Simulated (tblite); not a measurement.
```xyz
23
charge 0, multiplicity 1
C    -3.5208   -0.9084    0.6841
C    -2.7355    0.3160    0.2312
C    -1.2788   -0.0329   -0.0599
C    -0.4765    1.2040   -0.4538
O     0.8558    0.8655   -0.8401
C     1.7526    0.6972    0.1366
O     1.5079    0.8305    1.3065
C     3.1045    0.3196   -0.4273
C     3.5300   -1.0450    0.1120
H    -4.5560   -0.6455    0.8866
H    -3.0882   -1.3212    1.5921
H    -3.5053   -1.6788   -0.0836
H    -2.7734    1.0805    1.0098
H    -3.1946    0.7339   -0.6676
H    -0.8228   -0.4758    0.8278
H    -1.2263   -0.7627   -0.8712
H    -0.9130    1.6931   -1.3274
H    -0.4357    1.9077    0.3845
H     3.8238    1.0768   -0.1090
H     3.0465    0.3114   -1.5152
H     2.8569   -1.8221   -0.2433
H     4.5391   -1.2815   -0.2155
H     3.5051   -1.0354    1.1987
```

Work out the structure from the coordinates.

The molecule is C₇H₁₄O₂. Its SMILES string is `CCCCOC(=O)CC`. It has no ring. Among its groups: ester. The point group is C1. Coordination: 6 C tetrahedral; 1 O bent; 1 C trigonal planar.

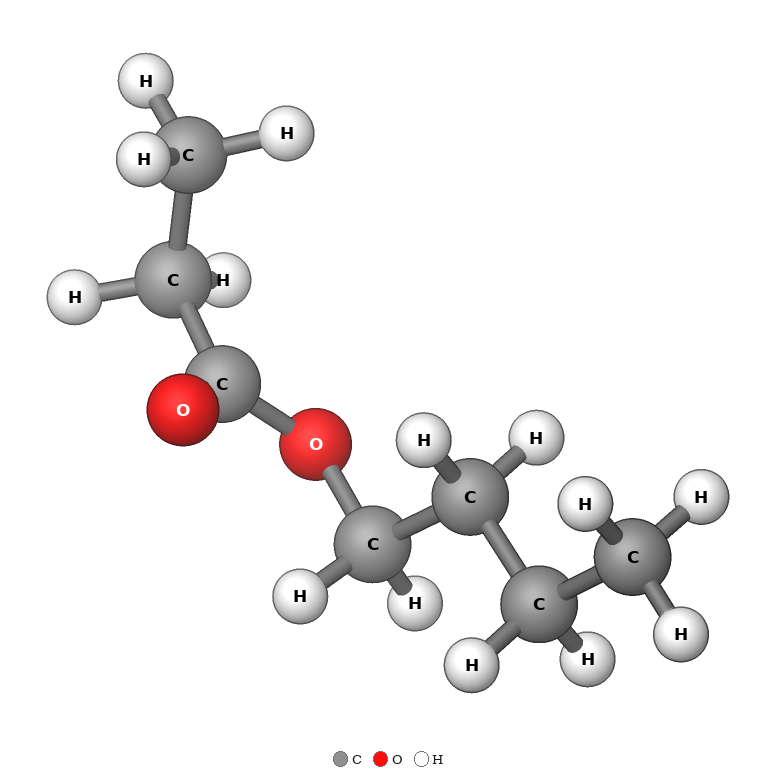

Source: calculation with tblite.
